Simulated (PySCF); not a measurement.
# Cl3−, a complex of two parts as drawn: interaction energy, part 2 of 4

PySCF 2.14.0. Atoms count from 0, parts from 1.

## (4) Coupled-cluster interaction energy: CCSD(T) and MP2, 2.41 Å

The job: settings as JSON, then the geometry in Å.

```
{"job": {"kind": "intercc", "basis": "aug-cc-pVDZ", "basis_mid": "aug-cc-pVTZ", "basis_large": "aug-cc-pVQZ"}, "charge": -1, "multiplicity": 1, "parts": [{"atoms": "0-1", "charge": 0, "multiplicity": 1}, {"atoms": "2-2", "charge": -1, "multiplicity": 1}]}
Cl     1.075731    -0.495624     0.394340
Cl    -1.005551     0.245960    -0.215717
Cl     3.263519    -1.275088     1.035621
```

Method: CCSD(T)/aug-cc-pVDZ and MP2/aug-cc-pVTZ, aug-cc-pVQZ counterpoise interaction energy, frozen core, gas phase.

Log:

```text
part 1, own basis, geometry of the cluster: E = -918.9725416432 (as before)

part 2, own basis, geometry of the cluster: E = -459.5737370343 (as before)

part 1, own basis, relaxed alone: E = -918.9999358281 (as before)

part 2, own basis, relaxed alone: E = -459.5737370343 (as before)

cluster
final grid: 4872 points
cycle   1  E = -1378.5630740551  dE = -7.144e-02  |g| = 1.597e-01  |ddm| = 1.017e+00
cycle   2  E = -1378.5779853993  dE = -1.491e-02  |g| = 7.434e-02  |ddm| = 3.847e-01
cycle   3  E = -1378.5823912861  dE = -4.406e-03  |g| = 5.050e-02  |ddm| = 2.071e-01
cycle   4  E = -1378.5850264019  dE = -2.635e-03  |g| = 1.181e-02  |ddm| = 2.163e-01
cycle   5  E = -1378.5852194156  dE = -1.930e-04  |g| = 3.147e-03  |ddm| = 6.476e-02
cycle   6  E = -1378.5852268680  dE = -7.452e-06  |g| = 8.033e-04  |ddm| = 9.837e-03
cycle   7  E = -1378.5852273052  dE = -4.372e-07  |g| = 1.735e-04  |ddm| = 2.601e-03
cycle   8  E = -1378.5852273262  dE = -2.100e-08  |g| = 4.916e-05  |ddm| = 5.033e-04
cycle   9  E = -1378.5852273278  dE = -1.648e-09  |g| = 1.984e-05  |ddm| = 1.468e-04
cycle  10  E = -1378.5852273280  dE = -1.610e-10  |g| = 5.407e-06  |ddm| = 3.637e-05
converged SCF energy = -1378.5852273280

part 1 in the basis of the cluster
final grid: 4872 points
cycle   1  E = -918.9726120200  dE = -7.290e-05  |g| = 1.396e-03  |ddm| = 1.567e-01
cycle   2  E = -918.9726127644  dE = -7.443e-07  |g| = 1.714e-04  |ddm| = 1.571e-02
cycle   3  E = -918.9726127815  dE = -1.712e-08  |g| = 2.413e-05  |ddm| = 2.145e-03
cycle   4  E = -918.9726127818  dE = -3.570e-10  |g| = 1.368e-05  |ddm| = 1.005e-04
converged SCF energy = -918.9726127818

part 2 in the basis of the cluster
final grid: 4872 points
cycle   1  E = -459.5735217878  dE = -2.760e-05  |g| = 1.242e-03  |ddm| = 6.419e-02
cycle   2  E = -459.5735223346  dE = -5.468e-07  |g| = 2.627e-04  |ddm| = 7.515e-03
cycle   3  E = -459.5735223761  dE = -4.144e-08  |g| = 1.238e-04  |ddm| = 1.149e-03
cycle   4  E = -459.5735223809  dE = -4.801e-09  |g| = 1.632e-05  |ddm| = 3.675e-04
cycle   5  E = -459.5735223811  dE = -2.545e-10  |g| = 1.277e-06  |ddm| = 1.373e-04
converged SCF energy = -459.5735223811

Interaction energy (kcal/mol)
  counterpoise      -38.339
  uncorrected       -39.298
  dispersion part     0.000
  deformation        13.451
  binding           -24.888

Decomposition of the uncorrected value (kcal/mol)
  electrostatic     -47.133
  Pauli              81.268
  orbital           -58.730
  dispersion          0.000
  correlation       -14.703

Charge of each part in the cluster: -0.305 -0.695
part 1, own basis, geometry of the cluster: E = -918.9792953634 (as before)

part 2, own basis, geometry of the cluster: E = -459.5765936161 (as before)

part 1, own basis, relaxed alone: E = -919.0075908462 (as before)

part 2, own basis, relaxed alone: E = -459.5765936161 (as before)

cluster
final grid: 4872 points
cycle   1  E = -1378.5727550978  dE = -7.167e-02  |g| = 1.628e-01  |ddm| = 9.870e-01
cycle   2  E = -1378.5877423423  dE = -1.499e-02  |g| = 7.613e-02  |ddm| = 4.643e-01
cycle   3  E = -1378.5921718582  dE = -4.430e-03  |g| = 5.146e-02  |ddm| = 2.291e-01
cycle   4  E = -1378.5948435796  dE = -2.672e-03  |g| = 1.281e-02  |ddm| = 2.289e-01
cycle   5  E = -1378.5950702804  dE = -2.267e-04  |g| = 3.549e-03  |ddm| = 7.533e-02
cycle   6  E = -1378.5950797502  dE = -9.470e-06  |g| = 9.015e-04  |ddm| = 1.307e-02
cycle   7  E = -1378.5950802823  dE = -5.321e-07  |g| = 1.944e-04  |ddm| = 3.125e-03
cycle   8  E = -1378.5950803096  dE = -2.733e-08  |g| = 5.192e-05  |ddm| = 6.625e-04
cycle   9  E = -1378.5950803115  dE = -1.902e-09  |g| = 1.860e-05  |ddm| = 1.573e-04
cycle  10  E = -1378.5950803116  dE = -1.594e-10  |g| = 6.505e-06  |ddm| = 4.654e-05
converged SCF energy = -1378.5950803116

part 1 in the basis of the cluster
final grid: 4872 points
cycle   1  E = -918.9793444941  dE = -4.873e-05  |g| = 1.227e-03  |ddm| = 2.858e-01
cycle   2  E = -918.9793449086  dE = -4.145e-07  |g| = 1.359e-04  |ddm| = 2.441e-02
cycle   3  E = -918.9793449160  dE = -7.353e-09  |g| = 2.083e-05  |ddm| = 2.794e-03
cycle   4  E = -918.9793449161  dE = -1.373e-10  |g| = 6.991e-06  |ddm| = 9.430e-05
converged SCF energy = -918.9793449161

part 2 in the basis of the cluster
final grid: 4872 points
cycle   1  E = -459.5763706351  dE = -8.239e-06  |g| = 9.422e-04  |ddm| = 6.935e-02
cycle   2  E = -459.5763710519  dE = -4.168e-07  |g| = 2.661e-04  |ddm| = 8.218e-03
cycle   3  E = -459.5763710955  dE = -4.366e-08  |g| = 1.111e-04  |ddm| = 1.332e-03
cycle   4  E = -459.5763711023  dE = -6.834e-09  |g| = 9.248e-06  |ddm| = 5.630e-04
cycle   5  E = -459.5763711024  dE = -9.322e-11  |g| = 9.299e-07  |ddm| = 2.002e-04
converged SCF energy = -459.5763711024

Interaction energy (kcal/mol)
  counterpoise      -39.763
  uncorrected       -40.317
  dispersion part     0.000
  deformation        14.852
  binding           -24.911

Decomposition of the uncorrected value (kcal/mol)
  electrostatic     -46.546
  Pauli              80.793
  orbital           -58.984
  dispersion          0.000
  correlation       -15.579

Charge of each part in the cluster: -0.305 -0.695
part 1 in the basis of the cluster: E(HF) = -918.944005578  E2 = -0.302321250  E(CCSD corr) = -0.330275016  (T) = -0.011778231
part 2 in the basis of the cluster: E(HF) = -459.563731914  E2 = -0.160635303  E(CCSD corr) = -0.172173682  (T) = -0.004406195
cluster: E(HF) = -1378.546177450  E2 = -0.479317034  E(CCSD corr) = -0.508343450  (T) = -0.019682315

Counterpoise interaction energy (kcal/mol)
  hf_small                 -24.121
  mp2_small                -34.388
  ccsd_small               -27.820
  ccsdt_small              -30.015
  hf_large                 -24.701
  mp2_large                -39.763
  hf_middle                -24.531
  mp2_middle               -38.339
  scs_mp2_large            -35.581
  mp2_limit                -40.678
  ccsdt_less_mp2             4.372
  ccsdt_limit_estimate     -36.305
  bsse_mp2_large             0.554
```

Wall time 28 s (1 thread of Arm Neoverse V2, shared host); peak memory 0.57 GiB.

Contacts at this geometry (a selection, picked against the atoms' radii; other short pairs can be missing):

```csv
atoms,distance (Å),kind (by distance and angle),angle (°)
Cl0···Cl2,2.41,halogen bond,180
```

Differences are taken before rounding.

```csv
method,interaction energy (kcal/mol),"from CCSD(T), limit estimate (kcal/mol)"
HF/aug-cc-pVDZ,-24.12,+12.18
MP2/aug-cc-pVDZ,-34.39,+1.92
CCSD/aug-cc-pVDZ,-27.82,+8.48
CCSD(T)/aug-cc-pVDZ,-30.02,+6.29
HF/aug-cc-pVQZ,-24.70,+11.60
MP2/aug-cc-pVQZ,-39.76,-3.46
SCS-MP2/aug-cc-pVQZ,-35.58,+0.72
"MP2, extrapolated",-40.68,-4.37
"CCSD(T), limit estimate",-36.31,0
```

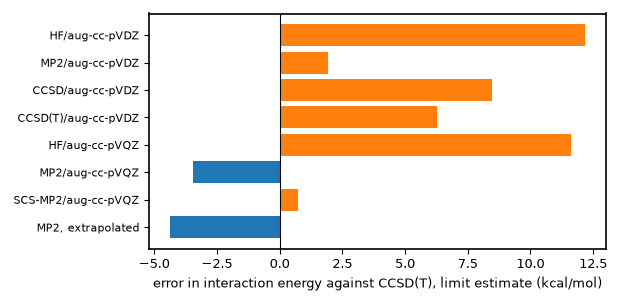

Deviations from CCSD(T), limit estimate, method by method.

These energies keep the parts at their geometry in the cluster; deforming them to it costs 14.85 kcal/mol (MP2).

## (5) Coupled-cluster interaction energy: CCSD(T) and MP2, 2.52 Å

The job, as its differences from that of step 4:

```diff
@@ -3,2 +3,2 @@
 Cl    -1.005551     0.245960    -0.215717
-Cl     3.263519    -1.275088     1.035621
+Cl     3.367700    -1.312206     1.066158
```

Method: CCSD(T)/aug-cc-pVDZ and MP2/aug-cc-pVTZ, aug-cc-pVQZ counterpoise interaction energy, frozen core, gas phase.

Log:

```text
part 1, own basis, geometry of the cluster: E = -918.9725416432 (as before)

part 2, own basis, geometry of the cluster: E = -459.5737370343 (as before)

part 1, own basis, relaxed alone: E = -918.9999358281 (as before)

part 2, own basis, relaxed alone: E = -459.5737370343 (as before)

cluster
final grid: 4872 points
cycle   1  E = -1378.5659365306  dE = -5.448e-02  |g| = 1.415e-01  |ddm| = 8.758e-01
cycle   2  E = -1378.5775534533  dE = -1.162e-02  |g| = 6.666e-02  |ddm| = 3.422e-01
cycle   3  E = -1378.5809943274  dE = -3.441e-03  |g| = 4.372e-02  |ddm| = 1.787e-01
cycle   4  E = -1378.5830858605  dE = -2.092e-03  |g| = 1.042e-02  |ddm| = 1.950e-01
cycle   5  E = -1378.5832361417  dE = -1.503e-04  |g| = 2.552e-03  |ddm| = 5.793e-02
cycle   6  E = -1378.5832410499  dE = -4.908e-06  |g| = 7.909e-04  |ddm| = 7.940e-03
cycle   7  E = -1378.5832414105  dE = -3.605e-07  |g| = 1.852e-04  |ddm| = 2.311e-03
cycle   8  E = -1378.5832414309  dE = -2.045e-08  |g| = 5.528e-05  |ddm| = 4.866e-04
cycle   9  E = -1378.5832414329  dE = -1.957e-09  |g| = 2.174e-05  |ddm| = 1.534e-04
cycle  10  E = -1378.5832414331  dE = -2.278e-10  |g| = 6.016e-06  |ddm| = 3.987e-05
converged SCF energy = -1378.5832414331

part 1 in the basis of the cluster
final grid: 4872 points
cycle   1  E = -918.9726027817  dE = -6.460e-05  |g| = 1.287e-03  |ddm| = 1.455e-01
cycle   2  E = -918.9726034553  dE = -6.736e-07  |g| = 1.604e-04  |ddm| = 1.494e-02
cycle   3  E = -918.9726034710  dE = -1.571e-08  |g| = 2.209e-05  |ddm| = 2.068e-03
cycle   4  E = -918.9726034713  dE = -2.798e-10  |g| = 1.175e-05  |ddm| = 9.246e-05
converged SCF energy = -918.9726034713

part 2 in the basis of the cluster
final grid: 4872 points
cycle   1  E = -459.5735229891  dE = -2.583e-05  |g| = 1.207e-03  |ddm| = 5.075e-02
cycle   2  E = -459.5735235207  dE = -5.316e-07  |g| = 2.591e-04  |ddm| = 5.866e-03
cycle   3  E = -459.5735235618  dE = -4.108e-08  |g| = 1.219e-04  |ddm| = 9.647e-04
cycle   4  E = -459.5735235666  dE = -4.834e-09  |g| = 1.599e-05  |ddm| = 3.647e-04
cycle   5  E = -459.5735235669  dE = -2.473e-10  |g| = 1.235e-06  |ddm| = 1.267e-04
converged SCF energy = -459.5735235669

Interaction energy (kcal/mol)
  counterpoise      -36.347
  uncorrected       -37.131
  dispersion part     0.000
  deformation        13.451
  binding           -22.896

Decomposition of the uncorrected value (kcal/mol)
  electrostatic     -35.951
  Pauli              57.646
  orbital           -45.043
  dispersion          0.000
  correlation       -13.784

Charge of each part in the cluster: -0.262 -0.738
part 1, own basis, geometry of the cluster: E = -918.9792953634 (as before)

part 2, own basis, geometry of the cluster: E = -459.5765936161 (as before)

part 1, own basis, relaxed alone: E = -919.0075908462 (as before)

part 2, own basis, relaxed alone: E = -459.5765936161 (as before)

cluster
final grid: 4872 points
cycle   1  E = -1378.5755675956  dE = -5.476e-02  |g| = 1.447e-01  |ddm| = 8.420e-01
cycle   2  E = -1378.5872583979  dE = -1.169e-02  |g| = 6.839e-02  |ddm| = 4.145e-01
cycle   3  E = -1378.5907217655  dE = -3.463e-03  |g| = 4.455e-02  |ddm| = 2.015e-01
cycle   4  E = -1378.5928383542  dE = -2.117e-03  |g| = 1.134e-02  |ddm| = 2.041e-01
cycle   5  E = -1378.5930167378  dE = -1.784e-04  |g| = 2.881e-03  |ddm| = 6.811e-02
cycle   6  E = -1378.5930231045  dE = -6.367e-06  |g| = 8.504e-04  |ddm| = 1.067e-02
cycle   7  E = -1378.5930235177  dE = -4.132e-07  |g| = 1.972e-04  |ddm| = 2.974e-03
cycle   8  E = -1378.5930235411  dE = -2.343e-08  |g| = 5.871e-05  |ddm| = 6.436e-04
cycle   9  E = -1378.5930235433  dE = -2.223e-09  |g| = 2.397e-05  |ddm| = 1.610e-04
cycle  10  E = -1378.5930235436  dE = -2.526e-10  |g| = 6.687e-06  |ddm| = 5.061e-05
converged SCF energy = -1378.5930235436

part 1 in the basis of the cluster
final grid: 4872 points
cycle   1  E = -918.9793382740  dE = -4.369e-05  |g| = 1.149e-03  |ddm| = 2.552e-01
cycle   2  E = -918.9793386399  dE = -3.659e-07  |g| = 1.261e-04  |ddm| = 2.184e-02
cycle   3  E = -918.9793386464  dE = -6.473e-09  |g| = 1.867e-05  |ddm| = 2.508e-03
cycle   4  E = -918.9793386465  dE = -1.153e-10  |g| = 6.413e-06  |ddm| = 8.744e-05
converged SCF energy = -918.9793386465

part 2 in the basis of the cluster
final grid: 4872 points
cycle   1  E = -459.5763729105  dE = -7.950e-06  |g| = 9.295e-04  |ddm| = 5.567e-02
cycle   2  E = -459.5763733209  dE = -4.104e-07  |g| = 2.639e-04  |ddm| = 6.548e-03
cycle   3  E = -459.5763733642  dE = -4.326e-08  |g| = 1.101e-04  |ddm| = 1.217e-03
cycle   4  E = -459.5763733710  dE = -6.816e-09  |g| = 8.861e-06  |ddm| = 5.407e-04
cycle   5  E = -459.5763733711  dE = -8.311e-11  |g| = 9.227e-07  |ddm| = 1.690e-04
converged SCF energy = -459.5763733711

Interaction energy (kcal/mol)
  counterpoise      -37.486
  uncorrected       -37.943
  dispersion part     0.000
  deformation        14.852
  binding           -22.634

Decomposition of the uncorrected value (kcal/mol)
  electrostatic     -35.520
  Pauli              57.388
  orbital           -45.314
  dispersion          0.000
  correlation       -14.497

Charge of each part in the cluster: -0.262 -0.738
part 1 in the basis of the cluster: E(HF) = -918.943928257  E2 = -0.302147592  E(CCSD corr) = -0.330090765  (T) = -0.011757512
part 2 in the basis of the cluster: E(HF) = -459.563726018  E2 = -0.160398471  E(CCSD corr) = -0.171907667  (T) = -0.004366335
cluster: E(HF) = -1378.544942457  E2 = -0.478737565  E(CCSD corr) = -0.508628831  (T) = -0.019921214

Counterpoise interaction energy (kcal/mol)
  hf_small                 -23.399
  mp2_small                -33.559
  ccsd_small               -27.559
  ccsdt_small              -29.942
  hf_large                 -23.413
  mp2_large                -37.486
  hf_middle                -23.290
  mp2_middle               -36.347
  scs_mp2_large            -33.782
  mp2_limit                -38.228
  ccsdt_less_mp2             3.617
  ccsdt_limit_estimate     -34.611
  bsse_mp2_large             0.457
```

It took 28 s on 1 thread of Arm Neoverse V2, shared host; peak memory 0.58 GiB.

Contacts at this geometry (a selection, picked against the atoms' radii; other short pairs can be missing):

```csv
atoms,distance (Å),kind (by distance and angle),angle (°)
Cl0···Cl2,2.52,halogen bond,180
```

```csv
method,interaction energy (kcal/mol),"from CCSD(T), limit estimate (kcal/mol)"
HF/aug-cc-pVDZ,-23.40,+11.21
MP2/aug-cc-pVDZ,-33.56,+1.05
CCSD/aug-cc-pVDZ,-27.56,+7.05
CCSD(T)/aug-cc-pVDZ,-29.94,+4.67
HF/aug-cc-pVQZ,-23.41,+11.20
MP2/aug-cc-pVQZ,-37.49,-2.88
SCS-MP2/aug-cc-pVQZ,-33.78,+0.83
"MP2, extrapolated",-38.23,-3.62
"CCSD(T), limit estimate",-34.61,0
```

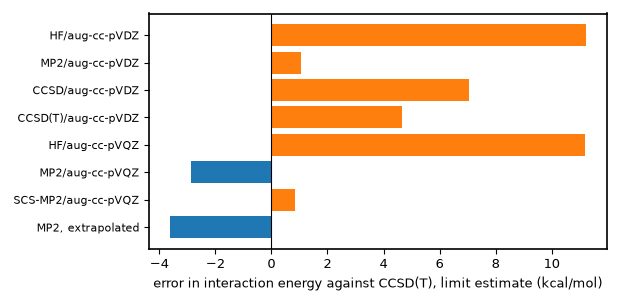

How far each level lands from CCSD(T), limit estimate.

These energies keep the parts at their geometry in the cluster; deforming them to it costs 14.85 kcal/mol (MP2).

## (6) Coupled-cluster interaction energy: CCSD(T) and MP2, 2.18 Å

The job, as its differences from that of step 5:

```diff
@@ -3,2 +3,2 @@
 Cl    -1.005551     0.245960    -0.215717
-Cl     3.367700    -1.312206     1.066158
+Cl     3.055159    -1.200854     0.974547
```

Method: CCSD(T)/aug-cc-pVDZ and MP2/aug-cc-pVTZ, aug-cc-pVQZ counterpoise interaction energy, frozen core, gas phase.

Log:

```text
part 1, own basis, geometry of the cluster: E = -918.9725416432 (as before)

part 2, own basis, geometry of the cluster: E = -459.5737370343 (as before)

part 1, own basis, relaxed alone: E = -918.9999358281 (as before)

part 2, own basis, relaxed alone: E = -459.5737370343 (as before)

cluster
final grid: 4872 points
cycle   1  E = -1378.5474425609  dE = -1.264e-01  |g| = 2.059e-01  |ddm| = 1.409e+00
cycle   2  E = -1378.5723898772  dE = -2.495e-02  |g| = 9.342e-02  |ddm| = 5.036e-01
cycle   3  E = -1378.5796267350  dE = -7.237e-03  |g| = 6.560e-02  |ddm| = 2.812e-01
cycle   4  E = -1378.5835971524  dE = -3.970e-03  |g| = 1.504e-02  |ddm| = 2.591e-01
cycle   5  E = -1378.5839007408  dE = -3.036e-04  |g| = 4.783e-03  |ddm| = 7.863e-02
cycle   6  E = -1378.5839178228  dE = -1.708e-05  |g| = 1.037e-03  |ddm| = 1.499e-02
cycle   7  E = -1378.5839186849  dE = -8.621e-07  |g| = 2.669e-04  |ddm| = 3.595e-03
cycle   8  E = -1378.5839187287  dE = -4.381e-08  |g| = 9.203e-05  |ddm| = 7.590e-04
cycle   9  E = -1378.5839187328  dE = -4.093e-09  |g| = 2.685e-05  |ddm| = 1.952e-04
cycle  10  E = -1378.5839187332  dE = -4.284e-10  |g| = 7.594e-06  |ddm| = 7.711e-05
converged SCF energy = -1378.5839187332

part 1 in the basis of the cluster
final grid: 4872 points
cycle   1  E = -918.9726350292  dE = -9.322e-05  |g| = 1.600e-03  |ddm| = 1.750e-01
cycle   2  E = -918.9726359244  dE = -8.952e-07  |g| = 1.950e-04  |ddm| = 1.682e-02
cycle   3  E = -918.9726359453  dE = -2.093e-08  |g| = 3.034e-05  |ddm| = 2.280e-03
cycle   4  E = -918.9726359460  dE = -6.778e-10  |g| = 1.946e-05  |ddm| = 1.259e-04
converged SCF energy = -918.9726359460

part 2 in the basis of the cluster
final grid: 4872 points
cycle   1  E = -459.5735220058  dE = -3.346e-05  |g| = 1.301e-03  |ddm| = 9.532e-02
cycle   2  E = -459.5735225803  dE = -5.746e-07  |g| = 2.662e-04  |ddm| = 1.190e-02
cycle   3  E = -459.5735226224  dE = -4.209e-08  |g| = 1.261e-04  |ddm| = 1.777e-03
cycle   4  E = -459.5735226272  dE = -4.754e-09  |g| = 1.712e-05  |ddm| = 4.261e-04
cycle   5  E = -459.5735226275  dE = -2.792e-10  |g| = 1.500e-06  |ddm| = 1.713e-04
converged SCF energy = -459.5735226275

Interaction energy (kcal/mol)
  counterpoise      -37.226
  uncorrected       -38.656
  dispersion part     0.000
  deformation        13.451
  binding           -23.775

Decomposition of the uncorrected value (kcal/mol)
  electrostatic     -82.918
  Pauli             161.329
  orbital          -102.187
  dispersion          0.000
  correlation       -14.880

Charge of each part in the cluster: -0.397 -0.603
part 1, own basis, geometry of the cluster: E = -918.9792953634 (as before)

part 2, own basis, geometry of the cluster: E = -459.5765936161 (as before)

part 1, own basis, relaxed alone: E = -919.0075908462 (as before)

part 2, own basis, relaxed alone: E = -459.5765936161 (as before)

cluster
final grid: 4872 points
cycle   1  E = -1378.5573890061  dE = -1.265e-01  |g| = 2.088e-01  |ddm| = 1.370e+00
cycle   2  E = -1378.5824321898  dE = -2.504e-02  |g| = 9.527e-02  |ddm| = 5.873e-01
cycle   3  E = -1378.5896995244  dE = -7.267e-03  |g| = 6.682e-02  |ddm| = 3.000e-01
cycle   4  E = -1378.5937339018  dE = -4.034e-03  |g| = 1.624e-02  |ddm| = 2.796e-01
cycle   5  E = -1378.5940855336  dE = -3.516e-04  |g| = 5.333e-03  |ddm| = 8.920e-02
cycle   6  E = -1378.5941065637  dE = -2.103e-05  |g| = 1.188e-03  |ddm| = 1.955e-02
cycle   7  E = -1378.5941076539  dE = -1.090e-06  |g| = 2.994e-04  |ddm| = 4.080e-03
cycle   8  E = -1378.5941077132  dE = -5.933e-08  |g| = 1.005e-04  |ddm| = 9.652e-04
cycle   9  E = -1378.5941077181  dE = -4.900e-09  |g| = 3.059e-05  |ddm| = 2.853e-04
cycle  10  E = -1378.5941077186  dE = -5.123e-10  |g| = 9.207e-06  |ddm| = 1.106e-04
converged SCF energy = -1378.5941077186

part 1 in the basis of the cluster
final grid: 4872 points
cycle   1  E = -918.9793570052  dE = -5.796e-05  |g| = 1.367e-03  |ddm| = 3.321e-01
cycle   2  E = -918.9793575216  dE = -5.163e-07  |g| = 1.554e-04  |ddm| = 2.907e-02
cycle   3  E = -918.9793575310  dE = -9.436e-09  |g| = 2.487e-05  |ddm| = 3.447e-03
cycle   4  E = -918.9793575312  dE = -1.927e-10  |g| = 8.064e-06  |ddm| = 1.181e-04
converged SCF energy = -918.9793575312

part 2 in the basis of the cluster
final grid: 4872 points
cycle   1  E = -459.5763669126  dE = -9.242e-06  |g| = 9.640e-04  |ddm| = 1.050e-01
cycle   2  E = -459.5763673413  dE = -4.287e-07  |g| = 2.701e-04  |ddm| = 1.191e-02
cycle   3  E = -459.5763673857  dE = -4.442e-08  |g| = 1.129e-04  |ddm| = 1.616e-03
cycle   4  E = -459.5763673926  dE = -6.884e-09  |g| = 9.877e-06  |ddm| = 6.508e-04
cycle   5  E = -459.5763673927  dE = -1.055e-10  |g| = 9.573e-07  |ddm| = 2.607e-04
converged SCF energy = -459.5763673927

Interaction energy (kcal/mol)
  counterpoise      -39.534
  uncorrected       -40.341
  dispersion part     0.000
  deformation        14.852
  binding           -24.682

Decomposition of the uncorrected value (kcal/mol)
  electrostatic     -82.200
  Pauli             160.509
  orbital          -102.437
  dispersion          0.000
  correlation       -16.213

Charge of each part in the cluster: -0.397 -0.603
part 1 in the basis of the cluster: E(HF) = -918.944263873  E2 = -0.302770020  E(CCSD corr) = -0.330749294  (T) = -0.011833482
part 2 in the basis of the cluster: E(HF) = -459.563755771  E2 = -0.161208623  E(CCSD corr) = -0.172809713  (T) = -0.004498514
cluster: E(HF) = -1378.542394524  E2 = -0.477579992  E(CCSD corr) = -0.505689720  (T) = -0.018539015

Counterpoise interaction energy (kcal/mol)
  hf_small                 -21.571
  mp2_small                -30.105
  ccsd_small               -22.908
  ccsdt_small              -24.293
  hf_large                 -24.086
  mp2_large                -39.534
  hf_middle                -23.695
  mp2_middle               -37.225
  scs_mp2_large            -34.392
  mp2_limit                -40.934
  ccsdt_less_mp2             5.813
  ccsdt_limit_estimate     -35.121
  bsse_mp2_large             0.807
```

It took 28 s on 1 thread of Arm Neoverse V2, shared host; peak memory 0.58 GiB.

Contacts at this geometry (a selection, picked against the atoms' radii; other short pairs can be missing):

```csv
atoms,distance (Å),kind (by distance and angle),angle (°)
Cl0···Cl2,2.18,bonding distance,–
```

Differences are taken before rounding.

```csv
method,interaction energy (kcal/mol),"from CCSD(T), limit estimate (kcal/mol)"
HF/aug-cc-pVDZ,-21.57,+13.55
MP2/aug-cc-pVDZ,-30.11,+5.02
CCSD/aug-cc-pVDZ,-22.91,+12.21
CCSD(T)/aug-cc-pVDZ,-24.29,+10.83
HF/aug-cc-pVQZ,-24.09,+11.04
MP2/aug-cc-pVQZ,-39.53,-4.41
SCS-MP2/aug-cc-pVQZ,-34.39,+0.73
"MP2, extrapolated",-40.93,-5.81
"CCSD(T), limit estimate",-35.12,0
```

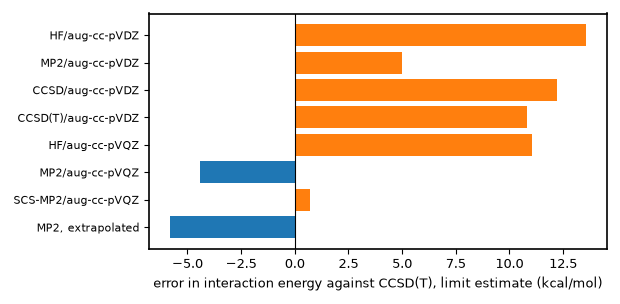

Error of each method against CCSD(T), limit estimate.

These energies keep the parts at their geometry in the cluster; deforming them to it costs 14.85 kcal/mol (MP2).

At this geometry Cl0 and Cl2 of different parts are bonded (2.18 Å), so this energy is that of a chemical bond rather than of a weak contact.

(Part 2 of 4 ends here.)
